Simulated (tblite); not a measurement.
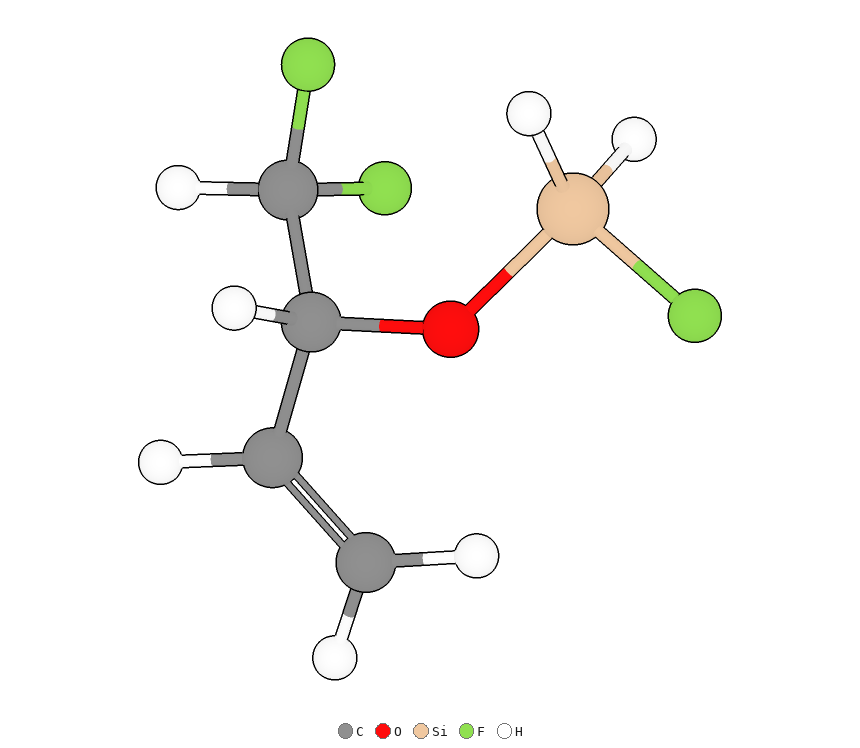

Source: calculation with tblite.

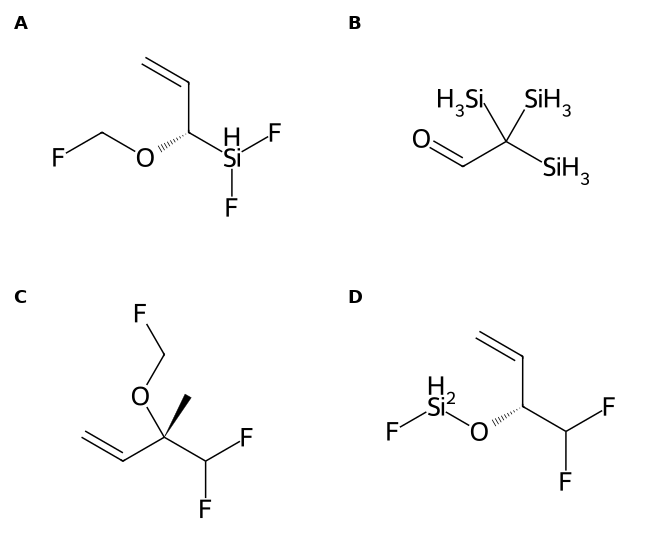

> Which structural formula matches the 3D model?

D, `C=C[C@@H](O[SiH2]F)C(F)F`.

Time and hardware: 4 timed runs behind this (inputs of 16 to 19 atoms) took 0.52 to 0.65 s of wall time each, on one thread of Intel Xeon 6975P-C or Intel Xeon Platinum 8488C. The hosts were shared with other jobs, which can slow a run.
